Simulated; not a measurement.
**Single-point calculation, with input and output: ThIr2 (part 1 of 2)**

- system: ThIr2 (Fd-3m, 6 atoms in the cell)
- method: DFT, PBE, paw_fr, spin-orbit coupling

The structure was built on a prototype by a generator; it need not be a known phase.

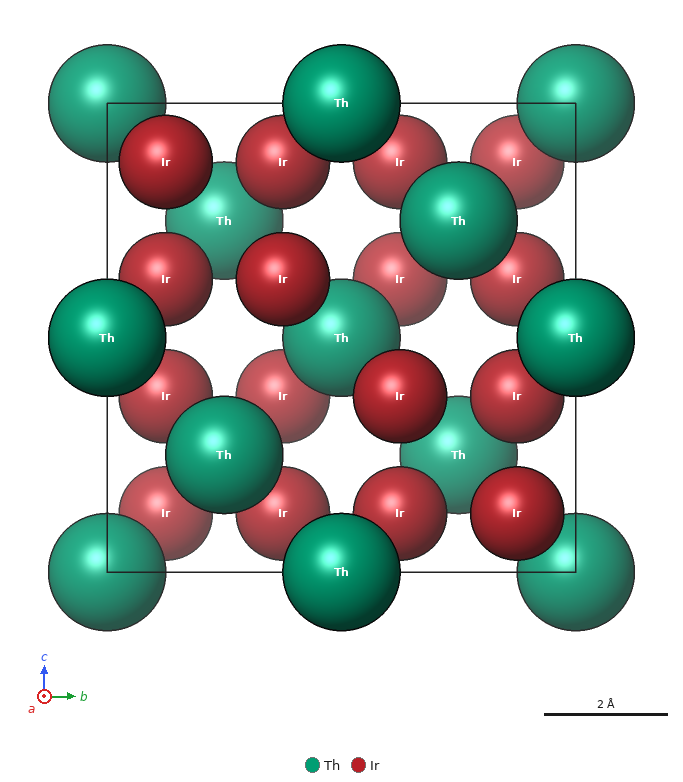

**Figure 1.** The input geometry (spheres-only view of the cell 4 times as large as that of the calculation, set on its symmetry axes, along the a axis).

Input:
```yaml
crystal:
  lattice:
    - [0.0, 3.8210009895, 3.8210009895]
    - [3.8210009895, 0.0, 3.8210009895]
    - [3.8210009895, 3.8210009895, 0.0]
  atoms:
    - { symbol: Th, position: [0.75, 0.75, 0.75] }
    - { symbol: Th, position: [0.5, 0.5, 0.5] }
    - { symbol: Ir, position: [0.125, 0.125, 0.125] }
    - { symbol: Ir, position: [0.625, 0.125, 0.125] }
    - { symbol: Ir, position: [0.125, 0.625, 0.125] }
    - { symbol: Ir, position: [0.125, 0.125, 0.625] }
basis:
  ecutwfc: 420
  ecutrho_ratio: 4
kpoints:
  mp_grid: { grid: [6, 6, 6] }
hamiltonian:
  xc: pbe
  pseudopotentials: { kind: paw_fr }
scf:
  occupations: { method: tetrahedron_uncorrected }
  lower_state_search: standard
output:
  forces: true
  stress: true
  write_density: true
  write_potential: true
  elf: true
  volumetric_format: npy
magnetization:
  noncollinear: true
  spin_orbit: true
```

Run as:
```bash
dft run input.yaml --threads 8 --pin off --max-ram 12288MiB --backend cpu --events-out ev --progress --plain --runs-dir out
```

The program's output:
```
Engine: dft, aarch64-unknown-linux-gnu
Pseudopotentials: kind: paw_fr
Pseudopotential: Th, paw_fr, valence charge 12, recommended cutoff 420 eV (normal), Th.paw#standard-fr
Pseudopotential: Ir, paw_fr, valence charge 17, recommended cutoff 420 eV (normal), Ir.paw#standard-fr
Functional definition: PBE
  parameter kappa = 0.804
  parameter beta = 0.06672455060314922
  exchange = pbe_x(kappa = kappa, mu = beta*pi^2/3)
  correlation = pbe_c(beta = beta)
non-collinear run that drives no moment, with spin-orbit: no starting moment large enough to seed its density (crystal.atoms[].spin), no starting occupations that ask for one, no magnetisation constraint and no magnetic field, so the semilocal B_xc is pinned to zero
Crystal: 6 atoms, lattice volume = 111.574 Å³
Basis set: ecut = 420 eV, 2133 PW (Γ), exchange–correlation on 80×80×80 points (8 copies of the dense FFT grid, shifted against one another)
Bands: 112, of which v1, the nominal top of the filled ones, is band 92 counted from 1 (91 counted from 0)
Symmetry: 48 space group operations + 48 with time reversal
Magnetic group: BNS 227.129 (UNI 1631), of the structure as read, at distance tolerance 4.8e-5 Å
k-points: 16 of 216
Projection manifold: j_resolved (fully-relativistic pseudo-atomic orbitals)
Non-local potential: Th, projectors of the file, l = 0: 3, l = 1: 4, l = 2: 4, l = 3: 6
Non-local potential: Ir, projectors of the file, l = 0: 3, l = 1: 4, l = 2: 4, l = 3: 2
PAW form: soft (Blöchl's): semilocal exchange-correlation on the pseudo side does not see the compensation charge
PAW one-centre angular grid: Th, 590 points (default); XC on 64 Gauss nodes
PAW one-centre angular grid: Ir, 590 points (default); XC on 64 Gauss nodes
Initial density: superposition of atomic densities (chi_scale 0.1, normalization cell, long waves kept (reshape's long-wave potential 0.00 eV rms))
Initial wavefunctions: pseudopotential atomic-orbital guess
Functional: x = pbe(κ = 0.804, μ = 0.2195149727645171), c = pbe(β = 0.06672455060314922)
SCF iter   1: F=—  HF=-74493.966449 eV  |F-HF|=—  |Δ(HF+E_count)|=         —  Δρ=1.52e-1  dr2=6.92e1  dr2_m=0.00e0 (ungated)  ethr=3.10e-3  |M|=0.00e0 ∫|m|=0.00e0 μB  |m|>n=0.0e0 m-floor=0.0e0 τ_xc=0.0e0  β_m=0.30  ⟨swp⟩=5.0  Hψ=3708  notcnv=0  defer=28
preconditioner: auto → Kerker (q_TF=auto, 2.642 Å⁻¹)  [metal: no gap  n_scr=26 (ndim 8)  ℏωp=26.3 eV  f_vac=0.000]
spin=Noncollinear: Kerker preconditioning applied to the charge; magnetization (m_x, m_y, m_z) channels mix plain (no charge-response kernel on spin).
SCF iter   2: F=—  HF=-74487.843884 eV  |F-HF|=—  |Δ(HF+E_count)|=    6.12e0  Δρ=3.74e-2  dr2=2.55e0  dr2_m=0.00e0 (ungated)  ethr=3.10e-3  |M|=0.00e0 ∫|m|=0.00e0 μB  |m|>n=0.0e0 m-floor=0.0e0 τ_xc=0.0e0  β_m=0.33  ⟨swp⟩=4.5  Hψ=2116  notcnv=0  defer=208
SCF iter   3: F=—  HF=-74487.543585 eV  |F-HF|=—  |Δ(HF+E_count)|=   3.00e-1  Δρ=1.89e-2  dr2=3.76e-1  dr2_m=0.00e0 (ungated)  ethr=2.77e-3  |M|=0.00e0 ∫|m|=0.00e0 μB  |m|>n=0.0e0 m-floor=0.0e0 τ_xc=0.0e0  β_m=0.57  ⟨swp⟩=2.8  Hψ=979  notcnv=0  defer=206
SCF iter   4: F=—  HF=-74487.504132 eV  |F-HF|=—  |Δ(HF+E_count)|=   3.95e-2  Δρ=7.26e-3  dr2=9.91e-2  dr2_m=0.00e0 (ungated)  ethr=4.08e-4  |M|=0.00e0 ∫|m|=0.00e0 μB  |m|>n=0.0e0 m-floor=0.0e0 τ_xc=0.0e0  β_m=0.71  ⟨swp⟩=3.4  Hψ=1412  notcnv=0  defer=200
SCF iter   5: F=—  HF=-74487.487312 eV  |F-HF|=—  |Δ(HF+E_count)|=   1.68e-2  Δρ=1.44e-3  dr2=3.05e-3  dr2_m=0.00e0 (ungated)  ethr=1.08e-4  |M|=0.00e0 ∫|m|=0.00e0 μB  |m|>n=0.0e0 m-floor=0.0e0 τ_xc=0.0e0  β_m=0.85  ⟨swp⟩=4.3  Hψ=1383  notcnv=0  defer=190
SCF iter   6: F=—  HF=-74487.486481 eV  |F-HF|=—  |Δ(HF+E_count)|=   8.31e-4  Δρ=5.56e-4  dr2=6.51e-4  dr2_m=0.00e0 (ungated)  ethr=3.32e-6  |M|=0.00e0 ∫|m|=0.00e0 μB  |m|>n=0.0e0 m-floor=0.0e0 τ_xc=0.0e0  β_m=0.83  ⟨swp⟩=3.6  Hψ=1427  notcnv=0  defer=190
SCF iter   7: F=—  HF=-74487.486398 eV  |F-HF|=—  |Δ(HF+E_count)|=   8.29e-5  Δρ=7.80e-5  dr2=3.94e-6  dr2_m=0.00e0 (ungated)  ethr=7.08e-7  |M|=0.00e0 ∫|m|=0.00e0 μB  |m|>n=0.0e0 m-floor=0.0e0 τ_xc=0.0e0  β_m=0.92  ⟨swp⟩=3.5  Hψ=1139  notcnv=0  defer=190
SCF iter   8: F=—  HF=-74487.486253 eV  |F-HF|=—  |Δ(HF+E_count)|=   1.45e-4  Δρ=1.81e-5  dr2=6.76e-7  dr2_m=0.00e0 (ungated)  ethr=4.28e-9  |M|=0.00e0 ∫|m|=0.00e0 μB  |m|>n=0.0e0 m-floor=0.0e0 τ_xc=0.0e0  β_m=0.96  ⟨swp⟩=3.9  Hψ=1472  notcnv=0  defer=190
SCF iter   9: F=-74487.486253 eV  HF=-74487.486253 eV  |F-HF|=1.04e-8  |Δ(HF+E_count)|=   6.19e-8  Δρ=2.53e-6  dr2=1.25e-8  dr2_m=0.00e0 (ungated)  ethr=1.09e-10  |M|=0.00e0 ∫|m|=0.00e0 μB  |m|>n=0.0e0 m-floor=0.0e0 τ_xc=0.0e0  ⟨swp⟩=14.8  Hψ=6964  notcnv=0
SCF 1 converged in 9 iterations: F = -74487.486253 eV  dr2 = 1.25e-8
  greatest PAW one-centre occupation: 1.000 electrons in one spin orbital (limit 2), on the Ir atom at site 5 (counted from 0), in its partial waves of l = 0
```

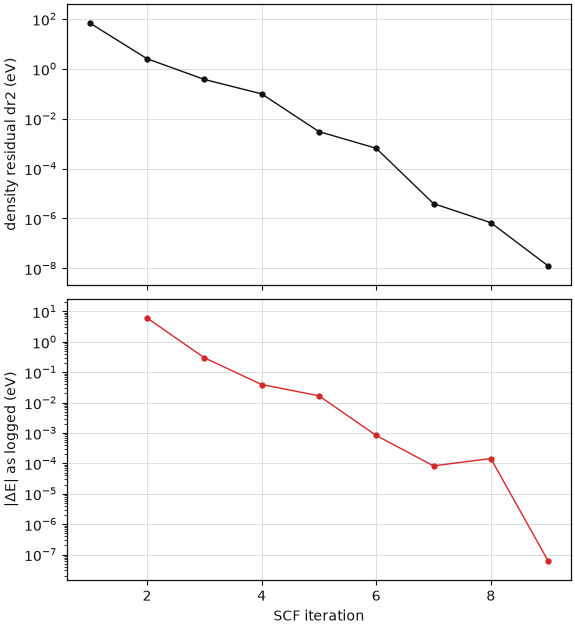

**Figure 2.** Convergence of the self-consistent field: density residual dr2 and size of the energy change against the SCF iteration. The residual falls at every step.

```
SCF converged after 9 iterations
Magnetization: |M| = 0.0000 μB,  M = (+0.0000, +0.0000, +0.0000) μB
Absolute magnetization: 0.0000 μB (∫|m|)
  site 0: m = (+0.0000, +0.0000, +0.0000) μB, |m| = 0.0000 μB  (R = 1.31 Å)
  site 1: m = (+0.0000, +0.0000, +0.0000) μB, |m| = 0.0000 μB  (R = 1.31 Å)
  site 2: m = (+0.0000, +0.0000, +0.0000) μB, |m| = 0.0000 μB  (R = 1.11 Å)
  site 3: m = (+0.0000, +0.0000, +0.0000) μB, |m| = 0.0000 μB  (R = 1.11 Å)
  site 4: m = (+0.0000, +0.0000, +0.0000) μB, |m| = 0.0000 μB  (R = 1.11 Å)
  site 5: m = (+0.0000, +0.0000, +0.0000) μB, |m| = 0.0000 μB  (R = 1.11 Å)
Free energy (F): -74487.486253 eV
Harris-Foulkes:  -74487.486253 eV  (|F-HF|=1.04e-8)
Internal energy: -74487.485473 eV  (E = F + TS)
E sigma→0 (E₀):  -74487.486253 eV
Entropy (-TS):   -0.000781 eV (-0.130 meV/atom)
Fermi energy:    21.998491 eV
--- Per-component energies (eV) ---
  E_band       = -417.773773
  E_kinetic    = 2954.082712
  E_local      = -6637.984433  (includes V_loc(G=0)·N_el)
  E_nonlocal   = 574.402677
  E_hartree    = 2632.772768
  E_xc         = -1855.521302
  E_vxc        = -1561.294751  (∫ρ·V_xc dr)
  E_paw        = -61232.608955  (= ΣΔE_a)
  E_vpaw       = -1012.534840  (= ΣTr[D̂ρ^β])
  E_aug_tail   = 0.000226  (compensation charges beyond the density's cutoff)
  E_ewald      = -10922.629164
  E_smearing   = -0.000781  (= −TS)
  E_closure    = -0.000000  (closes the sum)
  Σ components = -74487.486253   (vs F -74487.486253, Δ=0.00e0)
--- Forces (eV/Å), atoms counted from 1 ---
  atom   1  Th     0.00000000    -0.00000000    -0.00000000
  atom   2  Th     0.00000000    -0.00000000     0.00000000
  atom   3  Ir     0.00000000    -0.00000000     0.00000000
  atom   4  Ir     0.00000000    -0.00000000    -0.00000000
  atom   5  Ir     0.00000000    -0.00000000    -0.00000000
  atom   6  Ir     0.00000000    -0.00000000    -0.00000000
  max |Σ_I F_I| component: 2.08e-17 eV/Å
--- Stress (GPa, compression-positive) ---
        5.927736       0.000000       0.000000
        0.000000       5.927736      -0.000000
       -0.000000      -0.000000       5.927736
  P = ⅓ Tr σ = 5.9277 GPa (59.277 kbar)
--- Band table (eV; the first three rows and the last of 16) ---
  k-point 0: bands = ["-69.8703", "-69.8703", "-69.8224", "-69.8224", "-69.8224", "-69.8224", "-69.8224", "-69.8224", "-36.7911", "-36.7911", "-36.7857", "-36.7857", "-36.7857", "-36.7857", "-36.6562", "-36.6562", "-23.6266", "-23.6266", "-23.4308", "-23.4308", "-23.3829", "-23.3829", "-23.3829", "-23.3829", "-23.0809", "-23.0809", "-23.0809", "-23.0809", "-22.9888", "-22.9888", "-22.9888", "-22.9888", "-17.0225", "-17.0225", "-16.6360", "-16.6360", "-1.1243", "-1.1243", "-0.4030", "-0.4030", "5.7515", "5.7515", "5.7515", "5.7515", "7.2099", "7.2099", "7.2099", "7.2099", "13.1533", "13.1533", "15.7823", "15.7823", "15.8194", "15.8194", "15.9493", "15.9493", "15.9493", "15.9493", "17.4116", "17.4116", "17.4116", "17.4116", "18.3368", "18.3368", "18.6004", "18.6004", "18.6004", "18.6004", "20.1148", "20.1148", "20.1148", "20.1148", "20.1558", "20.1558", "20.1558", "20.1558", "20.7177", "20.7177", "20.7177", "20.7177", "20.8552", "20.8552", "21.2647", "21.2647", "21.3261", "21.3261", "21.3261", "21.3261", "21.6307", "21.6307", "22.2673", "22.2673", "22.5847", "22.5847", "22.5847", "22.5847", "23.6372", "23.6372", "23.7025", "23.7025", "23.8201", "23.8201", "23.8209", "23.8209", "23.8209", "23.8209", "24.0766", "24.0766", "24.0793", "24.0793", "24.0793", "24.0793"]
  k-point 1: bands = ["-69.8680", "-69.8680", "-69.8248", "-69.8248", "-69.8224", "-69.8224", "-69.8224", "-69.8224", "-36.7897", "-36.7897", "-36.7857", "-36.7857", "-36.7803", "-36.7803", "-36.6626", "-36.6626", "-23.6078", "-23.6078", "-23.4227", "-23.4227", "-23.3804", "-23.3804", "-23.3631", "-23.3631", "-23.0963", "-23.0963", "-23.0820", "-23.0820", "-23.0221", "-23.0221", "-22.9942", "-22.9942", "-17.0018", "-17.0018", "-16.6559", "-16.6559", "-1.0889", "-1.0889", "-0.4512", "-0.4512", "5.7290", "5.7290", "5.8648", "5.8648", "7.0594", "7.0594", "7.2513", "7.2513", "13.5260", "13.5260", "15.9193", "15.9193", "16.0218", "16.0218", "16.1039", "16.1039", "16.2201", "16.2201", "17.4910", "17.4910", "17.5038", "17.5038", "18.1258", "18.1258", "18.2599", "18.2599", "18.2884", "18.2884", "19.7774", "19.7774", "19.7827", "19.7827", "20.2396", "20.2396", "20.4050", "20.4050", "20.6304", "20.6304", "20.8268", "20.8268", "20.9200", "20.9200", "21.0547", "21.0547", "21.1813", "21.1813", "21.2406", "21.2406", "21.4816", "21.4816", "21.7167", "21.7167", "22.0464", "22.0464", "22.0497", "22.0497", "23.4983", "23.4983", "23.6598", "23.6598", "23.7910", "23.7910", "23.8644", "23.8644", "24.0019", "24.0019", "24.1066", "24.1066", "24.1740", "24.1740", "24.3394", "24.3394"]
```

Cost: the run behind this (6 atoms in its input) took 9.2 s on 8 threads of Arm Neoverse V1, with a peak memory of 1.9 GiB. The host was shared with other jobs. The program was a development build.
